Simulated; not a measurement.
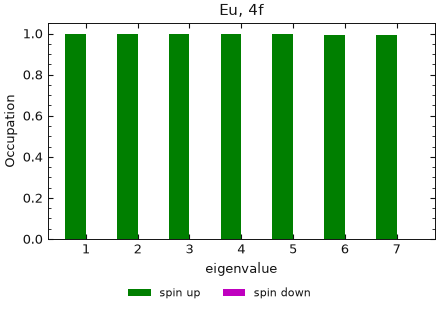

Eigenvalues of the local occupation matrix of the f shell (Löwdin-orthogonalised atomic projectors). System: EuBi, space group P-6m2, 2 atoms in the cell, WC type. Level of theory: DFT PBE+U, scalar-relativistic, plane waves, PAW, Ueff = 6 eV on Eu f, spin-polarised, 6×6×4 k mesh, Gaussian smearing of 0.05 eV.

Counting eigenvalues over 0.6 as filled, Eu has 7 filled f states (f⁷), 7 up and 0 down; the eigenvalues sum to 7.0.

The structure was built from a prototype or by substitution, so it need not be a known phase. The k mesh is coarse for this system. Spin-orbit coupling is left out, which matters for Bi and Eu. Open shells can settle in several states, and this one need not be the lowest.

Run time: the PBE+U single point behind this (2 atoms in its input) took 9.7 s (wall time) on 2 threads of AMD EPYC 7R43 (Zen 3), with a peak memory of 0.48 GiB. The host was shared, so the time is rough. The program was a development build.
